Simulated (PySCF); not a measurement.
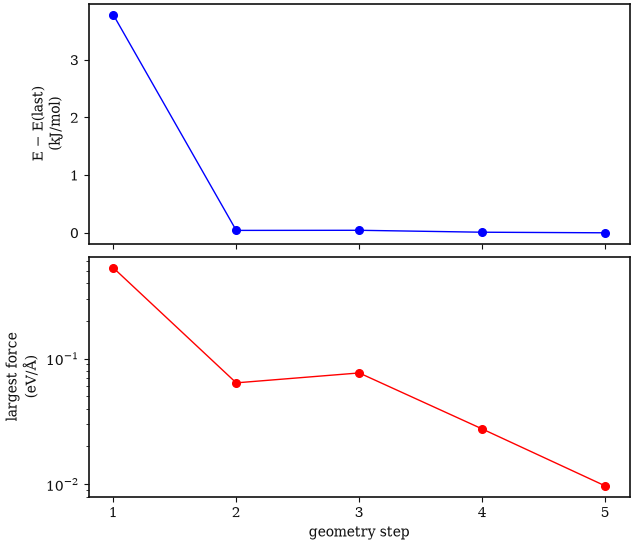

History of a geometry optimisation. The run: C4H9NO2 (SMILES CC(C)(C)[N+](=O)[O-]), by PySCF 2.14.0, density fitting, PBE0-D3(BJ)/def2-SVP, geometry optimisation.

The optimisation met its thresholds at geometry 5, counting the start as the first. The energy fell by about 3.8 kJ/mol from the first step to the last. The largest force goes from about 0.53 eV/Å at the start to 0.01 eV/Å at the end.

Time and hardware: the PBE0-D3(BJ)/def2-SVP geometry optimisation behind this (16 atoms in its input) took 37 s on one thread of Intel Xeon 6975P-C, with a peak memory of 0.59 GiB. The host was shared with other jobs.
